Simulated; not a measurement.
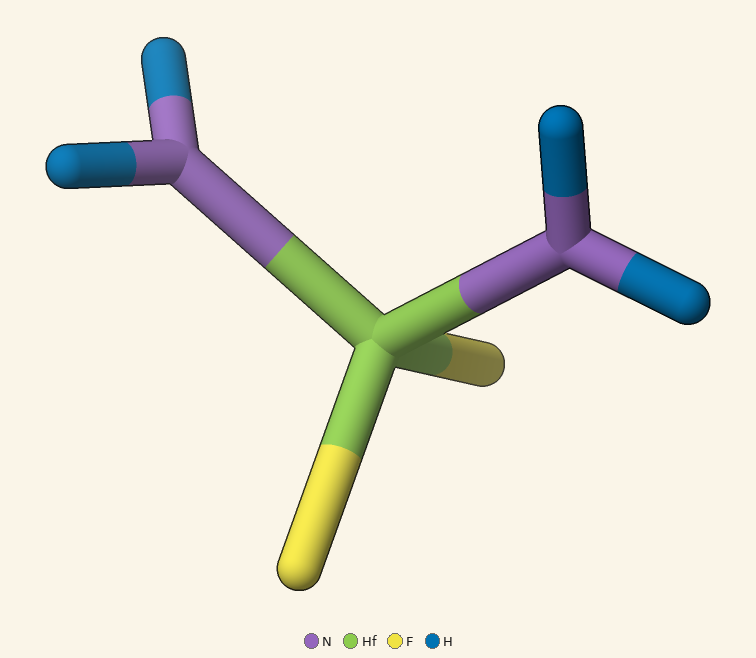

Starting geometry of the run.

Input file:

```yaml
crystal:
  periodic: [false, false, false]
  atoms:
    - {symbol: N, position_ang: [-1.137830, 1.219255, -0.324693]}
    - {symbol: Hf, position_ang: [0.369370, -0.111322, -0.603226]}
    - {symbol: N, position_ang: [0.623794, -1.064775, 1.164843]}
    - {symbol: F, position_ang: [-0.138483, -1.353203, -1.974423]}
    - {symbol: F, position_ang: [1.963238, 0.838586, -1.090665]}
    - {symbol: H, position_ang: [-1.642649, 1.363162, 0.537435]}
    - {symbol: H, position_ang: [-1.506343, 1.846615, -1.026149]}
    - {symbol: H, position_ang: [0.185940, -1.935815, 1.431981]}
    - {symbol: H, position_ang: [1.282972, -0.802504, 1.884907]}
basis:
  gaussian: {orbitals: def2-SVP}
hamiltonian: {xc: {name: PBE}, dispersion: d4}
md: {timestep: 1 fs, n_steps: 30, ensemble: nve, temperature: 500, initial_velocities: maxwell_boltzmann, seed: 672}
```

Command:

```sh
dft run in.yaml --threads 2 --pin off --events-out ev --progress --plain --max-ram 32768MiB --backend cpu
```

Output (its end):

```
mean field -9777.48952197 eV, -359.3161125120 hartree, gradient 1.3e-5 eV, S^2 0.000000; 1 other end points of the search recorded, 0 dependent functions left out
the calculation of the forces begins
reference -9777.48959984 eV, -359.3161153736 hartree; 24, 24 occupied and 84, 84 virtual orbitals, 1186 factors
md step    30: t =    30.00 fs  T =   182.8 K  F+E_penalty+E_count = -9777.63360317 eV  E_kin = 0.165425 eV  conserved = -9777.46817832 eV  (51 SCF iters, 3 dispersion substeps)
Total energy: -9777.63368104 eV, -359.3214102600 hartree
Atom 0 at    -1.180965     1.189495    -0.380097 Å, force     2.735756     0.007363    -0.338568 eV/Å
Atom 1 at     0.374444    -0.127017    -0.585162 Å, force     0.097040     0.217237    -0.434107 eV/Å
Atom 2 at     0.673082    -1.007091     1.253937 Å, force    -0.722480    -0.887537    -1.417695 eV/Å
Atom 3 at    -0.193684    -1.210853    -2.085836 Å, force     0.091492    -0.279801     0.361251 eV/Å
Atom 4 at     1.971223     0.811589    -1.160184 Å, force    -0.293056     0.052043     0.248825 eV/Å
Atom 5 at    -2.098828     0.945431    -0.184400 Å, force    -2.672628    -0.850164     0.878183 eV/Å
Atom 6 at    -1.227064     2.081359    -0.841235 Å, force     0.148615     0.931912    -0.473057 eV/Å
Atom 7 at     0.477951    -1.932062     1.654279 Å, force     0.072968     0.167010     0.023676 eV/Å
Atom 8 at     1.073882    -0.406264     1.943011 Å, force     0.542292     0.641937     1.151492 eV/Å
Dipole moment:    -0.280181     0.008757     0.489413 e Å
```

The calculation finished and met its thresholds.

Run time: the run behind this (9 atoms in its input) took 86 s of wall time on 2 threads (processor not recorded). The program was a development build.
